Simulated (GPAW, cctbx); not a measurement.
# Where the spherical-atom model fails for LiNbO₃

LiNbO₃ (space group R3c, No. 161), with a = 5.194 Å and c = 13.991 Å. X-ray intensities were simulated from a PBE density from GPAW (a 550 eV cutoff and 5 × 5 × 5 k-points), with known thermal motion and noise (60,000 counts for the strongest reflection, and 1 % on top), and then refined in cctbx with spherical atoms, as is usual. The goodness of fit tells how far the misfit exceeds the noise, for three ranges of the data; d is the spacing of the reflecting planes.

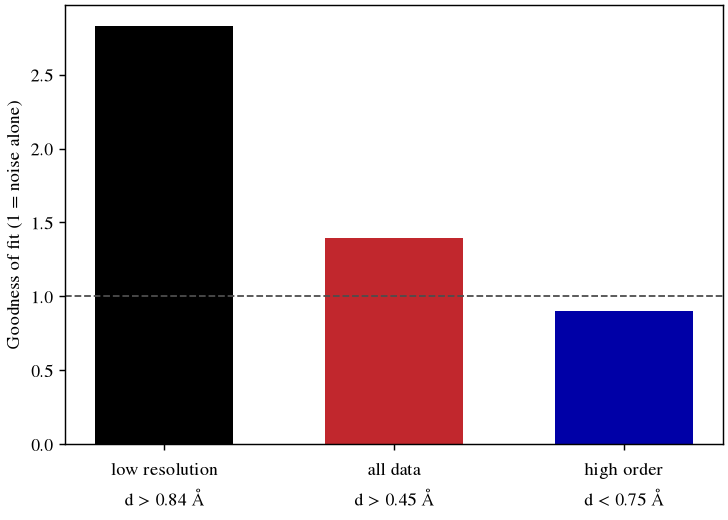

With the low-resolution data alone the goodness of fit is 2.8, with the high-order data 0.9. Electrons moved by bonding scatter mostly to low angles, and spherical atoms can't follow them there. In all three fits the displacement parameters stay within 5 % or three standard uncertainties of the true ones.

| data | unique reflections | goodness of fit | R1 (%) |
| --- | --- | --- | --- |
| low resolution | 133 | 2.83 | 0.59 |
| all data | 847 | 1.39 | 0.49 |
| high order | 666 | 0.90 | 0.44 |

Wall times of the underlying runs (LiNbO3), on shared hosts:

| program | run | level | atoms | k-mesh | cutoff | hardware | runs | wall time |
| --- | --- | --- | --- | --- | --- | --- | --- | --- |
| GPAW | SCF and density | PBE | 10 | 5×5×5 | 550 eV | 8 MPI ranks of Arm Neoverse V2 | 1 | 17 s |
| cctbx | simulated reflections | – | – | – | – | 1 thread of Arm Neoverse V2 | 1 | 0.26 s |
| cctbx | refinement | – | – | – | – | 1 thread of Arm Neoverse V2 | 3 | 0.4 to 0.43 s each |

Each time is that of one step. Some steps read the files of earlier runs, which need not all be listed here.
